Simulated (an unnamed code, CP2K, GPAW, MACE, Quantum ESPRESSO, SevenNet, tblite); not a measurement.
# Which run comes nearest? Twisted Janus MoSSe bilayer, 21.79° (42 atoms)

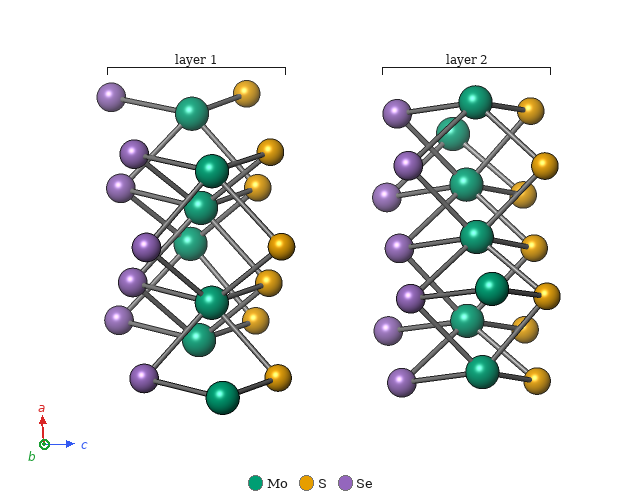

The cell (molybdenum teal, sulfur orange, selenium purple).

The cell holds 42 atoms: 14 Mo, 14 S and 14 Se. Its edges and angles: a = 8.519 Å, b = 8.519 Å, c = 21.660 Å, α = 90.0°, β = 90.0°, γ = 120.0°. It derives from MoSeS (Janus MoSSe). Janus MoSSe (a = 3.22 Å) under Janus MoSSe (a = 3.22 Å), bilayer, commensurate cell of 7 unit cells a layer, twist 21.79 deg; facing planes 3.2 Å apart; 12 Å of vacuum; layers as built, displaced by a Gaussian of 0.01 Å. Then every atom was moved at random, 0.02 Å r.m.s. a Cartesian component. Regions: layer 1, 21 atoms (7 Mo, 7 S and 7 Se); layer 2, 21 atoms (7 Mo, 7 S and 7 Se). Vacuum lies along c.

Geometry: as built.

The reference, a calculation:

| Quantity | Value |
| --- | --- |
| method | Kohn-Sham DFT, PBE, PAW, plane waves (unnamed code); cutoff 420 eV, Γ point, fermi-dirac smearing of 0.05 eV; PAW set soft_2 |
| r.m.s. force component | 0.4449 eV/Å |
| longest force | 1.568 eV/Å |
| gap (highest filled to lowest empty level) | 1.074 eV |
| SCF cycles | 13 |
| time | 18 s on 4 threads of Arm Neoverse V1, shared host |
| CPU time | 68 s |

Runs, in no order:
A. CP2K PBE, DZVP-MOLOPT (SR for Mo, Se), 600/50 Ry, OT CG: Kohn-Sham DFT, PBE, GTH-PBE pseudopotentials, Gaussian and plane waves, DZVP-MOLOPT-GTH, orbital transformation
B. CP2K PBE, DZVP-UZH, 600/50 Ry, OT CG: Kohn-Sham DFT, PBE, GTH-PBE pseudopotentials, Gaussian and plane waves, DZVP-MOLOPT (UZH set), orbital transformation
C. GPAW PBE, LCAO dzp, h 0.2 Å: Kohn-Sham DFT, PBE, PAW, atomic orbitals (dzp)
D. QE PBE, sssp-1.3.0-efficiency, 45/360 Ry: Kohn-Sham DFT, PBE, SSSP efficiency 1.3.0 pseudopotentials, plane waves
E. QE PBE, sssp-1.3.0-efficiency, 35/280 Ry: Kohn-Sham DFT, PBE, SSSP efficiency 1.3.0 pseudopotentials, plane waves

**Question.** Rank the runs by how far their forces lie from the reference's, least first.

D, E, A, B, C.

```csv
run,"Δ force, r.m.s. (meV/Å)",share of r.m.s. force (%)
"D. QE PBE, sssp-1.3.0-efficiency, 45/360 Ry",1.37,0.307
"E. QE PBE, sssp-1.3.0-efficiency, 35/280 Ry",2.74,0.615
"A. CP2K PBE, DZVP-MOLOPT (SR for Mo, Se), 600/50 Ry, OT CG",64.9,14.6
"B. CP2K PBE, DZVP-UZH, 600/50 Ry, OT CG",127,28.6
"C. GPAW PBE, LCAO dzp, h 0.2 Å",187,42.1
```

The electronic-structure runs sample only Γ, in a cell whose shortest periodic width is 7 Å.

[Logs are printed without paths, hosts, clocks, repeated set-up lines and the standing remarks that a program may print on its own settings, such as how far it seeks lower states.]

[Hosts, paths, dates, database ids (printed as entryN), source tags and the programs' standing remarks are cut or masked in the printed files.]

[This study's Quantum ESPRESSO runs used version 7.5.]
